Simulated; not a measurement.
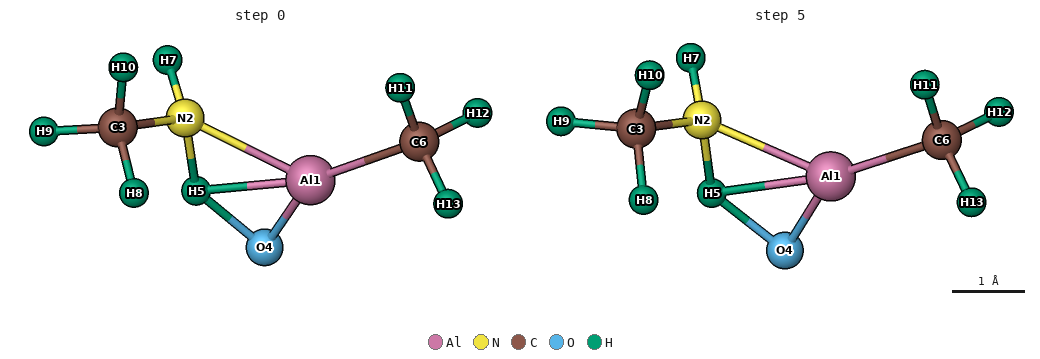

The structure of C₂H₈AlNO before (left) and after (right) a constrained relaxation, at one scale.

The picture is a ball-and-stick view, seen from a free direction.

The reaction that was planned forms N2–H5 and breaks Al1–N2, O4–H5 (atoms numbered from 1 in input order).

Computed with RKS PBE0-D4/def2-SVP. Settings: held fixed: the distance between atoms 2 (N) and 5 (H), the distance between atoms 1 (Al) and 2 (N), the distance between atoms 4 (O) and 5 (H), counting from 1; force threshold 0.04 eV/Å; at most 150 steps.

Q: Summarise the run.

A: The atom that moves furthest after the best rigid fit is H8 (0.21 Å). By element the largest moves are H 0.21 Å, O 0.13 Å, Al 0.12 Å, N 0.07 Å, C 0.04 Å. Some distances before and after: Al1–H5 1.721 → 1.849 Å, Al1–O4 1.625 → 1.670 Å, Al1–C6 1.986 → 1.941 Å, C3–H8 1.090 → 1.103 Å. Bond angles that change, for instance: N2–Al1–C6 119.8° → 127.4°, H5–Al1–C6 160.9° → 167.9°, Al1–N2–H5 59.2° → 64.8°. The energy falls by 0.174 eV in 5 geometry steps. The largest force component left free by the constraints goes from 2.2 to 0.037 eV/Å. The run took 8 s on 8 threads of Oxide Virtual Turin-like, with other jobs on the host.
